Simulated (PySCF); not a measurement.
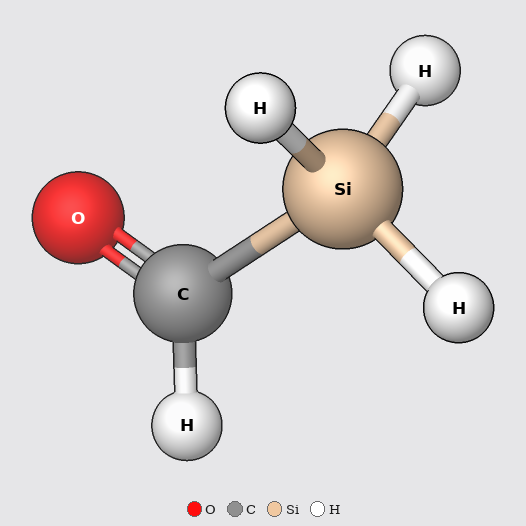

The geometry was computed by an optimisation with PBE0-D4/def2-TZVP. No frequency run is at hand to confirm it as a minimum. Level of theory: RKS B3LYP-D4/def2-TZVPP, density fitting (PySCF 2.14.0).

> Estimate the dispersion correction.

−15.8 kJ/mol.

Time and hardware: the B3LYP-D4/def2-TZVPP run behind this (7 atoms in its input) took 9.5 s of wall time on 2 threads of Intel Xeon Platinum 8488C. The host was shared with other jobs.
